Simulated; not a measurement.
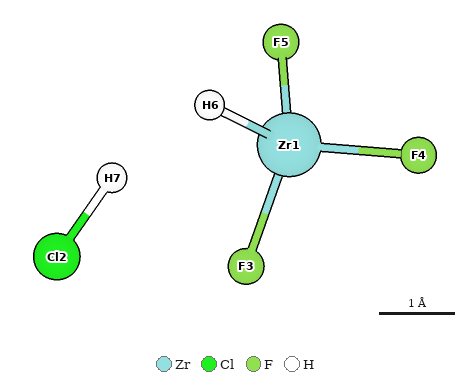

**Figure 1.** The input geometry (ball-and-stick view, seen at a tilt; atoms are numbered from 1 in the order of the input). Sticks mark near contacts. Bond lengths as drawn: Cl–H 1.30 Å, F–Zr 1.89 Å and H–Zr 1.86 Å.

# Molecular dynamics of ZrH2ClF3 (part 1 of 3)

- system: ZrH2ClF3
- method: RKS PBE0-D4/def2-SVP

It belongs to a series of runs on one base structure; here: dynamics from the highest image of the converged band. Figures and captions count atoms from 1; the log counts them from 0 in places.

Input file:
```yaml
crystal:
  periodic: [false, false, false]
  atoms:
    - { symbol: Zr, position_ang: [-0.453414, -0.007834, -0.540099] }
    - { symbol: Cl, position_ang: [-0.174648, 0.035106, 3.423949] }
    - { symbol: F, position_ang: [1.331586, -0.027937, 0.070293] }
    - { symbol: F, position_ang: [-0.824139, 1.561555, -1.520046] }
    - { symbol: F, position_ang: [-0.844818, -1.551779, -1.552071] }
    - { symbol: H, position_ang: [-1.657876, -0.014974, 0.877675] }
    - { symbol: H, position_ang: [-1.108691, 0.005862, 2.520701] }
basis:
  gaussian: { orbitals: def2-SVP }
hamiltonian:
  xc: pbe0
  dispersion: d4
md:
  timestep: 0.5
  n_steps: 200
  ensemble: nve
  temperature: 100.0
  initial_velocities: maxwell_boltzmann
  seed: 10410
```

Run as:
```bash
dft run input.yaml --threads 2 --pin off --max-ram 3072MiB --backend cpu --events-out ev --progress --plain --runs-dir out
```

Log:
```
Engine: dft, x86_64-unknown-linux-gnu
Functional definition: PBE0
  parameter a = 0.25
  parameter kappa = 0.804
  parameter beta = 0.06672455060314922
  exchange = (1 - a)*pbe_x(kappa = kappa, mu = beta*pi^2/3) + a*exact_x
  correlation = pbe_c(beta = beta)
1054 factors; integrals over basis functions are off by at most 2.4e-4 eV
mean field evaluation 1: about -21964.6094 eV, gradient 5.7e1 eV
mean field evaluation 2: about -21936.6882 eV, gradient 1.4e2 eV
mean field evaluation 4: about -21970.1332 eV, gradient 2.3e0 eV
mean field evaluation 8: about -21970.1821 eV, gradient 2.2e-1 eV
mean field evaluation 16: about -21970.1822 eV, gradient 7.1e-5 eV
mean field -21970.18215151 eV, -807.3893021437 hartree, gradient 7.1e-5 eV, S^2 0.000000; 0 other end points of the search recorded, 0 dependent functions left out
the calculation of the forces begins
reference -21970.18221055 eV, -807.3893043134 hartree; 29, 29 occupied and 72, 72 virtual orbitals, 1054 factors
md step     0: t =     0.00 fs  T =   100.0 K  F+E_penalty+E_count = -21970.29208293 eV  E_kin = 0.064630 eV  conserved = -21970.22745294 eV  (27 SCF iters)
these checks for a lower state are left out or cut short: starts, cluster_reference, orbital_swaps, neighbouring_geometries, increment
1054 factors; integrals over basis functions are off by at most 2.4e-4 eV
mean field -21970.18167654 eV, -807.3892846889 hartree, gradient 2.1e-5 eV, S^2 0.000000; 0 other end points of the search recorded, 0 dependent functions left out
the calculation of the forces begins
reference -21970.18173558 eV, -807.3892868584 hartree; 29, 29 occupied and 72, 72 virtual orbitals, 1054 factors
md step     1: t =     0.50 fs  T =    99.2 K  F+E_penalty+E_count = -21970.29158780 eV  E_kin = 0.064140 eV  conserved = -21970.22744807 eV  (25 SCF iters, 3 dispersion substeps)
[... from here on the SCF iterations and repeated set-up lines of each step are left out, up to the last step ...]
md step     2: t =     1.00 fs  T =    96.9 K  F+E_penalty+E_count = -21970.29004982 eV  E_kin = 0.062622 eV  conserved = -21970.22742787 eV  (25 SCF iters, 3 dispersion substeps)
md step     3: t =     1.50 fs  T =    93.4 K  F+E_penalty+E_count = -21970.28779382 eV  E_kin = 0.060397 eV  conserved = -21970.22739712 eV  (25 SCF iters, 3 dispersion substeps)
md step     4: t =     2.00 fs  T =    89.7 K  F+E_penalty+E_count = -21970.28530609 eV  E_kin = 0.057941 eV  conserved = -21970.22736465 eV  (25 SCF iters, 3 dispersion substeps)
md step     5: t =     2.50 fs  T =    86.3 K  F+E_penalty+E_count = -21970.28309633 eV  E_kin = 0.055756 eV  conserved = -21970.22734062 eV  (25 SCF iters, 3 dispersion substeps)
md step     6: t =     3.00 fs  T =    83.9 K  F+E_penalty+E_count = -21970.28154034 eV  E_kin = 0.054208 eV  conserved = -21970.22733279 eV  (25 SCF iters, 3 dispersion substeps)
md step     7: t =     3.50 fs  T =    82.7 K  F+E_penalty+E_count = -21970.28076111 eV  E_kin = 0.053418 eV  conserved = -21970.22734331 eV  (25 SCF iters, 3 dispersion substeps)
md step     8: t =     4.00 fs  T =    82.4 K  F+E_penalty+E_count = -21970.28059571 eV  E_kin = 0.053228 eV  conserved = -21970.22736786 eV  (25 SCF iters, 3 dispersion substeps)
md step     9: t =     4.50 fs  T =    82.4 K  F+E_penalty+E_count = -21970.28066181 eV  E_kin = 0.053264 eV  conserved = -21970.22739746 eV  (25 SCF iters, 3 dispersion substeps)
md step    10: t =     5.00 fs  T =    82.1 K  F+E_penalty+E_count = -21970.28049592 eV  E_kin = 0.053074 eV  conserved = -21970.22742203 eV  (25 SCF iters, 3 dispersion substeps)
md step    11: t =     5.50 fs  T =    80.9 K  F+E_penalty+E_count = -21970.27970939 eV  E_kin = 0.052275 eV  conserved = -21970.22743415 eV  (25 SCF iters, 3 dispersion substeps)
md step    12: t =     6.00 fs  T =    78.4 K  F+E_penalty+E_count = -21970.27810646 eV  E_kin = 0.050676 eV  conserved = -21970.22743082 eV  (25 SCF iters, 3 dispersion substeps)
md step    13: t =     6.50 fs  T =    74.8 K  F+E_penalty+E_count = -21970.27573258 eV  E_kin = 0.048319 eV  conserved = -21970.22741386 eV  (25 SCF iters, 3 dispersion substeps)
md step    14: t =     7.00 fs  T =    70.3 K  F+E_penalty+E_count = -21970.27284853 eV  E_kin = 0.045460 eV  conserved = -21970.22738849 eV  (25 SCF iters, 3 dispersion substeps)
md step    15: t =     7.50 fs  T =    65.7 K  F+E_penalty+E_count = -21970.26985025 eV  E_kin = 0.042489 eV  conserved = -21970.22736140 eV  (25 SCF iters, 3 dispersion substeps)
md step    16: t =     8.00 fs  T =    61.6 K  F+E_penalty+E_count = -21970.26716359 eV  E_kin = 0.039825 eV  conserved = -21970.22733901 eV  (25 SCF iters, 3 dispersion substeps)
md step    17: t =     8.50 fs  T =    58.5 K  F+E_penalty+E_count = -21970.26514197 eV  E_kin = 0.037816 eV  conserved = -21970.22732620 eV  (25 SCF iters, 3 dispersion substeps)
md step    18: t =     9.00 fs  T =    56.7 K  F+E_penalty+E_count = -21970.26398812 eV  E_kin = 0.036663 eV  conserved = -21970.22732556 eV  (23 SCF iters, 3 dispersion substeps)
md step    19: t =     9.50 fs  T =    56.3 K  F+E_penalty+E_count = -21970.26371217 eV  E_kin = 0.036375 eV  conserved = -21970.22733709 eV  (25 SCF iters, 3 dispersion substeps)
md step    20: t =    10.00 fs  T =    56.9 K  F+E_penalty+E_count = -21970.26413152 eV  E_kin = 0.036774 eV  conserved = -21970.22735800 eV  (25 SCF iters, 3 dispersion substeps)
md step    21: t =    10.50 fs  T =    58.1 K  F+E_penalty+E_count = -21970.26491381 eV  E_kin = 0.037530 eV  conserved = -21970.22738379 eV  (29 SCF iters, 3 dispersion substeps)
md step    22: t =    11.00 fs  T =    59.2 K  F+E_penalty+E_count = -21970.26565439 eV  E_kin = 0.038247 eV  conserved = -21970.22740782 eV  (24 SCF iters, 3 dispersion substeps)
md step    23: t =    11.50 fs  T =    59.7 K  F+E_penalty+E_count = -21970.26598012 eV  E_kin = 0.038557 eV  conserved = -21970.22742330 eV  (24 SCF iters, 3 dispersion substeps)
md step    24: t =    12.00 fs  T =    59.2 K  F+E_penalty+E_count = -21970.26565588 eV  E_kin = 0.038231 eV  conserved = -21970.22742488 eV  (24 SCF iters, 3 dispersion substeps)
md step    25: t =    12.50 fs  T =    57.6 K  F+E_penalty+E_count = -21970.26466695 eV  E_kin = 0.037256 eV  conserved = -21970.22741060 eV  (24 SCF iters, 3 dispersion substeps)
md step    26: t =    13.00 fs  T =    55.5 K  F+E_penalty+E_count = -21970.26324690 eV  E_kin = 0.035864 eV  conserved = -21970.22738331 eV  (25 SCF iters, 3 dispersion substeps)
md step    27: t =    13.50 fs  T =    53.3 K  F+E_penalty+E_count = -21970.26183003 eV  E_kin = 0.034479 eV  conserved = -21970.22735067 eV  (25 SCF iters, 3 dispersion substeps)
md step    28: t =    14.00 fs  T =    52.0 K  F+E_penalty+E_count = -21970.26093032 eV  E_kin = 0.033607 eV  conserved = -21970.22732315 eV  (25 SCF iters, 3 dispersion substeps)
md step    29: t =    14.50 fs  T =    52.1 K  F+E_penalty+E_count = -21970.26097821 eV  E_kin = 0.033668 eV  conserved = -21970.22730993 eV  (24 SCF iters, 3 dispersion substeps)
md step    30: t =    15.00 fs  T =    53.9 K  F+E_penalty+E_count = -21970.26217468 eV  E_kin = 0.034858 eV  conserved = -21970.22731715 eV  (24 SCF iters, 3 dispersion substeps)
md step    31: t =    15.50 fs  T =    57.4 K  F+E_penalty+E_count = -21970.26441146 eV  E_kin = 0.037070 eV  conserved = -21970.22734174 eV  (24 SCF iters, 3 dispersion substeps)
md step    32: t =    16.00 fs  T =    61.8 K  F+E_penalty+E_count = -21970.26730369 eV  E_kin = 0.039927 eV  conserved = -21970.22737624 eV  (25 SCF iters, 3 dispersion substeps)
md step    33: t =    16.50 fs  T =    66.4 K  F+E_penalty+E_count = -21970.27030920 eV  E_kin = 0.042899 eV  conserved = -21970.22740992 eV  (25 SCF iters, 3 dispersion substeps)
md step    34: t =    17.00 fs  T =    70.3 K  F+E_penalty+E_count = -21970.27289497 eV  E_kin = 0.045462 eV  conserved = -21970.22743324 eV  (25 SCF iters, 3 dispersion substeps)
md step    35: t =    17.50 fs  T =    73.1 K  F+E_penalty+E_count = -21970.27468675 eV  E_kin = 0.047246 eV  conserved = -21970.22744078 eV  (25 SCF iters, 3 dispersion substeps)
md step    36: t =    18.00 fs  T =    74.5 K  F+E_penalty+E_count = -21970.27555599 eV  E_kin = 0.048124 eV  conserved = -21970.22743228 eV  (25 SCF iters, 3 dispersion substeps)
md step    37: t =    18.50 fs  T =    74.6 K  F+E_penalty+E_count = -21970.27562672 eV  E_kin = 0.048215 eV  conserved = -21970.22741183 eV  (25 SCF iters, 3 dispersion substeps)
md step    38: t =    19.00 fs  T =    74.0 K  F+E_penalty+E_count = -21970.27521379 eV  E_kin = 0.047828 eV  conserved = -21970.22738600 eV  (26 SCF iters, 3 dispersion substeps)
md step    39: t =    19.50 fs  T =    73.3 K  F+E_penalty+E_count = -21970.27472006 eV  E_kin = 0.047358 eV  conserved = -21970.22736212 eV  (25 SCF iters, 3 dispersion substeps)
md step    40: t =    20.00 fs  T =    73.0 K  F+E_penalty+E_count = -21970.27452272 eV  E_kin = 0.047177 eV  conserved = -21970.22734588 eV  (24 SCF iters, 3 dispersion substeps)
md step    41: t =    20.50 fs  T =    73.6 K  F+E_penalty+E_count = -21970.27487724 eV  E_kin = 0.047536 eV  conserved = -21970.22734143 eV  (24 SCF iters, 3 dispersion substeps)
md step    42: t =    21.00 fs  T =    75.0 K  F+E_penalty+E_count = -21970.27585345 eV  E_kin = 0.048503 eV  conserved = -21970.22734996 eV  (25 SCF iters, 3 dispersion substeps)
md step    43: t =    21.50 fs  T =    77.3 K  F+E_penalty+E_count = -21970.27731627 eV  E_kin = 0.049947 eV  conserved = -21970.22736977 eV  (25 SCF iters, 3 dispersion substeps)
md step    44: t =    22.00 fs  T =    79.8 K  F+E_penalty+E_count = -21970.27895378 eV  E_kin = 0.051557 eV  conserved = -21970.22739636 eV  (25 SCF iters, 3 dispersion substeps)
md step    45: t =    22.50 fs  T =    81.9 K  F+E_penalty+E_count = -21970.28034955 eV  E_kin = 0.052926 eV  conserved = -21970.22742311 eV  (40 SCF iters, 3 dispersion substeps)
md step    46: t =    23.00 fs  T =    83.0 K  F+E_penalty+E_count = -21970.28108860 eV  E_kin = 0.053646 eV  conserved = -21970.22744251 eV  (25 SCF iters, 3 dispersion substeps)
md step    47: t =    23.50 fs  T =    82.7 K  F+E_penalty+E_count = -21970.28087577 eV  E_kin = 0.053428 eV  conserved = -21970.22744804 eV  (26 SCF iters, 3 dispersion substeps)
md step    48: t =    24.00 fs  T =    80.8 K  F+E_penalty+E_count = -21970.27963605 eV  E_kin = 0.052200 eV  conserved = -21970.22743652 eV  (25 SCF iters, 3 dispersion substeps)
md step    49: t =    24.50 fs  T =    77.6 K  F+E_penalty+E_count = -21970.27756163 eV  E_kin = 0.050152 eV  conserved = -21970.22740988 eV  (25 SCF iters, 3 dispersion substeps)
md step    50: t =    25.00 fs  T =    73.8 K  F+E_penalty+E_count = -21970.27507849 eV  E_kin = 0.047703 eV  conserved = -21970.22737554 eV  (25 SCF iters, 3 dispersion substeps)
md step    51: t =    25.50 fs  T =    70.2 K  F+E_penalty+E_count = -21970.27272851 eV  E_kin = 0.045384 eV  conserved = -21970.22734454 eV  (26 SCF iters, 3 dispersion substeps)
md step    52: t =    26.00 fs  T =    67.6 K  F+E_penalty+E_count = -21970.27099766 eV  E_kin = 0.043670 eV  conserved = -21970.22732761 eV  (25 SCF iters, 3 dispersion substeps)
md step    53: t =    26.50 fs  T =    66.3 K  F+E_penalty+E_count = -21970.27015015 eV  E_kin = 0.042819 eV  conserved = -21970.22733087 eV  (25 SCF iters, 3 dispersion substeps)
md step    54: t =    27.00 fs  T =    66.2 K  F+E_penalty+E_count = -21970.27013488 eV  E_kin = 0.042782 eV  conserved = -21970.22735308 eV  (25 SCF iters, 3 dispersion substeps)
md step    55: t =    27.50 fs  T =    66.9 K  F+E_penalty+E_count = -21970.27060427 eV  E_kin = 0.043218 eV  conserved = -21970.22738621 eV  (26 SCF iters, 3 dispersion substeps)
md step    56: t =    28.00 fs  T =    67.5 K  F+E_penalty+E_count = -21970.27103798 eV  E_kin = 0.043619 eV  conserved = -21970.22741877 eV  (25 SCF iters, 3 dispersion substeps)
md step    57: t =    28.50 fs  T =    67.3 K  F+E_penalty+E_count = -21970.27092056 eV  E_kin = 0.043480 eV  conserved = -21970.22744032 eV  (25 SCF iters, 3 dispersion substeps)
md step    58: t =    29.00 fs  T =    65.7 K  F+E_penalty+E_count = -21970.26990487 eV  E_kin = 0.042460 eV  conserved = -21970.22744490 eV  (25 SCF iters, 3 dispersion substeps)
md step    59: t =    29.50 fs  T =    62.6 K  F+E_penalty+E_count = -21970.26790772 eV  E_kin = 0.040476 eV  conserved = -21970.22743196 eV  (25 SCF iters, 3 dispersion substeps)
md step    60: t =    30.00 fs  T =    58.4 K  F+E_penalty+E_count = -21970.26511899 eV  E_kin = 0.037713 eV  conserved = -21970.22740638 eV  (25 SCF iters, 3 dispersion substeps)
md step    61: t =    30.50 fs  T =    53.5 K  F+E_penalty+E_count = -21970.26193265 eV  E_kin = 0.034557 eV  conserved = -21970.22737521 eV  (25 SCF iters, 3 dispersion substeps)
md step    62: t =    31.00 fs  T =    48.7 K  F+E_penalty+E_count = -21970.25883507 eV  E_kin = 0.031489 eV  conserved = -21970.22734618 eV  (26 SCF iters, 3 dispersion substeps)
md step    63: t =    31.50 fs  T =    44.8 K  F+E_penalty+E_count = -21970.25628231 eV  E_kin = 0.028957 eV  conserved = -21970.22732580 eV  (26 SCF iters, 3 dispersion substeps)
md step    64: t =    32.00 fs  T =    42.2 K  F+E_penalty+E_count = -21970.25459599 eV  E_kin = 0.027278 eV  conserved = -21970.22731822 eV  (25 SCF iters, 3 dispersion substeps)
md step    65: t =    32.50 fs  T =    41.1 K  F+E_penalty+E_count = -21970.25389621 eV  E_kin = 0.026572 eV  conserved = -21970.22732469 eV  (25 SCF iters, 3 dispersion substeps)
md step    66: t =    33.00 fs  T =    41.4 K  F+E_penalty+E_count = -21970.25408106 eV  E_kin = 0.026738 eV  conserved = -21970.22734347 eV  (25 SCF iters, 3 dispersion substeps)
md step    67: t =    33.50 fs  T =    42.5 K  F+E_penalty+E_count = -21970.25485499 eV  E_kin = 0.027485 eV  conserved = -21970.22737001 eV  (25 SCF iters, 3 dispersion substeps)
md step    68: t =    34.00 fs  T =    43.9 K  F+E_penalty+E_count = -21970.25580227 eV  E_kin = 0.028405 eV  conserved = -21970.22739761 eV  (25 SCF iters, 3 dispersion substeps)
md step    69: t =    34.50 fs  T =    45.0 K  F+E_penalty+E_count = -21970.25649393 eV  E_kin = 0.029075 eV  conserved = -21970.22741867 eV  (25 SCF iters, 3 dispersion substeps)
md step    70: t =    35.00 fs  T =    45.2 K  F+E_penalty+E_count = -21970.25660771 eV  E_kin = 0.029181 eV  conserved = -21970.22742654 eV  (25 SCF iters, 3 dispersion substeps)
md step    71: t =    35.50 fs  T =    44.3 K  F+E_penalty+E_count = -21970.25603102 eV  E_kin = 0.028613 eV  conserved = -21970.22741775 eV  (25 SCF iters, 3 dispersion substeps)
md step    72: t =    36.00 fs  T =    42.6 K  F+E_penalty+E_count = -21970.25491255 eV  E_kin = 0.027519 eV  conserved = -21970.22739384 eV  (25 SCF iters, 3 dispersion substeps)
md step    73: t =    36.50 fs  T =    40.7 K  F+E_penalty+E_count = -21970.25363485 eV  E_kin = 0.026273 eV  conserved = -21970.22736185 eV  (24 SCF iters, 3 dispersion substeps)
md step    74: t =    37.00 fs  T =    39.3 K  F+E_penalty+E_count = -21970.25270268 eV  E_kin = 0.025370 eV  conserved = -21970.22733255 eV  (26 SCF iters, 3 dispersion substeps)
md step    75: t =    37.50 fs  T =    39.1 K  F+E_penalty+E_count = -21970.25257501 eV  E_kin = 0.025258 eV  conserved = -21970.22731669 eV  (26 SCF iters, 3 dispersion substeps)
md step    76: t =    38.00 fs  T =    40.5 K  F+E_penalty+E_count = -21970.25349896 eV  E_kin = 0.026178 eV  conserved = -21970.22732067 eV  (26 SCF iters, 3 dispersion substeps)
md step    77: t =    38.50 fs  T =    43.4 K  F+E_penalty+E_count = -21970.25541179 eV  E_kin = 0.028068 eV  conserved = -21970.22734369 eV  (41 SCF iters, 3 dispersion substeps)
md step    78: t =    39.00 fs  T =    47.3 K  F+E_penalty+E_count = -21970.25795315 eV  E_kin = 0.030575 eV  conserved = -21970.22737799 eV  (25 SCF iters, 3 dispersion substeps)
md step    79: t =    39.50 fs  T =    51.3 K  F+E_penalty+E_count = -21970.26058401 eV  E_kin = 0.033171 eV  conserved = -21970.22741253 eV  (25 SCF iters, 3 dispersion substeps)
md step    80: t =    40.00 fs  T =    54.7 K  F+E_penalty+E_count = -21970.26276149 eV  E_kin = 0.035325 eV  conserved = -21970.22743624 eV  (25 SCF iters, 3 dispersion substeps)
md step    81: t =    40.50 fs  T =    56.7 K  F+E_penalty+E_count = -21970.26410606 eV  E_kin = 0.036663 eV  conserved = -21970.22744302 eV  (25 SCF iters, 3 dispersion substeps)
md step    82: t =    41.00 fs  T =    57.4 K  F+E_penalty+E_count = -21970.26450108 eV  E_kin = 0.037069 eV  conserved = -21970.22743221 eV  (26 SCF iters, 3 dispersion substeps)
md step    83: t =    41.50 fs  T =    56.8 K  F+E_penalty+E_count = -21970.26410545 eV  E_kin = 0.036697 eV  conserved = -21970.22740839 eV  (26 SCF iters, 3 dispersion substeps)
md step    84: t =    42.00 fs  T =    55.6 K  F+E_penalty+E_count = -21970.26328676 eV  E_kin = 0.035908 eV  conserved = -21970.22737875 eV  (25 SCF iters, 3 dispersion substeps)
md step    85: t =    42.50 fs  T =    54.4 K  F+E_penalty+E_count = -21970.26250762 eV  E_kin = 0.035156 eV  conserved = -21970.22735132 eV  (25 SCF iters, 3 dispersion substeps)
md step    86: t =    43.00 fs  T =    53.9 K  F+E_penalty+E_count = -21970.26219900 eV  E_kin = 0.034866 eV  conserved = -21970.22733288 eV  (24 SCF iters, 3 dispersion substeps)
md step    87: t =    43.50 fs  T =    54.7 K  F+E_penalty+E_count = -21970.26265172 eV  E_kin = 0.035324 eV  conserved = -21970.22732778 eV  (24 SCF iters, 3 dispersion substeps)
md step    88: t =    44.00 fs  T =    56.6 K  F+E_penalty+E_count = -21970.26394634 eV  E_kin = 0.036609 eV  conserved = -21970.22733732 eV  (24 SCF iters, 3 dispersion substeps)
```

The PBE0-D4/def2-SVP dynamics run behind this (7 atoms in its input) needed 8.5 min of wall time on 2 threads of AMD EPYC 7R43 (Zen 3), with a peak memory of 0.25 GiB. The host was shared with other jobs. The program was a development build.
